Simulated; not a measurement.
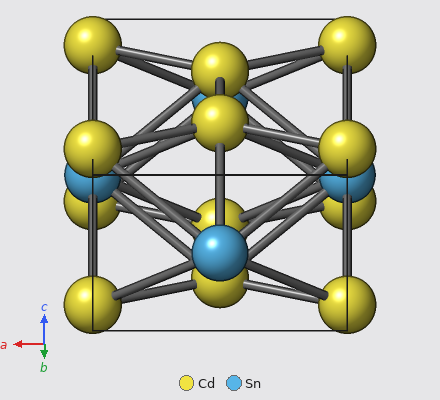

The structure, seen along [011]; the drawing may span several cells.

Structure (in its standard cell), the end point of a relaxation with DFT PBE, scalar-relativistic, plane waves, PAW; the starting structure was generated, so it need not be a known form of this composition:

```cif
data_structure
_symmetry_space_group_name_H-M 'Cmmm'
_symmetry_Int_Tables_number 65
_cell_length_a 5.1761
_cell_length_b 8.6961
_cell_length_c 3.4056
_cell_angle_alpha 90.000
_cell_angle_beta 90.000
_cell_angle_gamma 90.000
_cell_volume 153.29
loop_
_atom_site_label
_atom_site_type_symbol
_atom_site_symmetry_multiplicity
_atom_site_Wyckoff_symbol
_atom_site_fract_x
_atom_site_fract_y
_atom_site_fract_z
_atom_site_occupancy
Cd1 Cd 4 i 0.50000 0.33254 0.00000 1
Sn1 Sn 2 c 0.50000 0.00000 0.50000 1
```

> What does the kinematic electron diffraction pattern along [011] look like at 200 kV (B = 1 Å²)?

The spots form a centred rectangular net with both shortest vectors at d = 2.70 Å, 63.0° apart. They are -1 -1 1 and 1 -1 1. The pattern has symmetry 2mm. The lattice centring (C) removes all reflections that break h + k = 2n; reflections such as 0 2 -2, 2 -2 2, 2 2 -2 are allowed by the space group alone, but for these atoms absent or too weak to see.

Strongest reflections with d > 0.83 Å, one of each family (|F|² from tabulated Gaussian fits of the electron scattering factors, times a small damping for the curvature of the Ewald sphere):

```tsv
hkl	d (Å)	I (strongest = 100)
2 0 0	2.588	100
1 1 -1	2.704	48
4 0 0	1.294	23
3 1 -1	1.516	15
6 0 0	0.863	6
5 1 -1	0.984	4
```

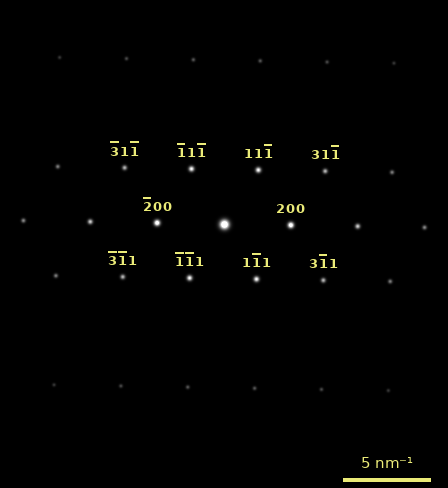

Calculated pattern, seen from the source side with [011] pointing towards the source.

The PBE cell relaxation behind this (6 atoms in its input) took 9.8 min on one thread (processor not recorded). The program was a development build.
